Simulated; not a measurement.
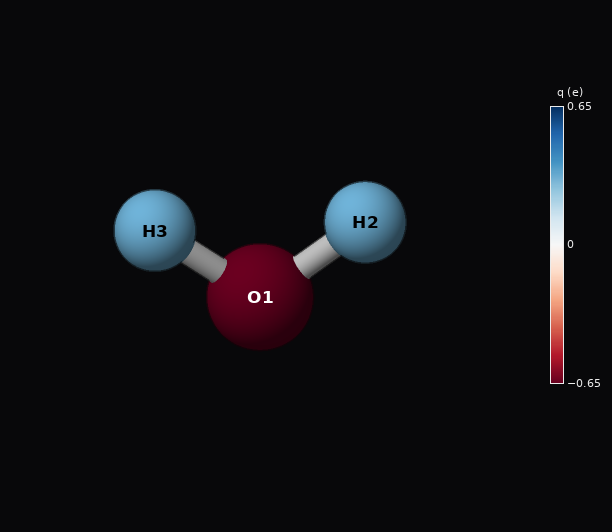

Atoms are coloured by their Mulliken charges. Computed geometry: PBE0-D4/def2-TZVP optimisation. Level of theory: RKS PBE0-D4/def2-TZVP.

Give the Mulliken charges atom by atom.

```
atom  value (e)
  O1      −0.65
  H2       0.32
  H3       0.32
```

Mulliken values depend strongly on the basis set and can even reverse the polarity of a bond.

The PBE0-D4/def2-TZVP relaxation behind this (3 atoms in its input) needed 0.75 s of wall time on 4 threads of Intel Xeon Platinum 8488C. The host was shared, so the time is rough. The program was a development build.
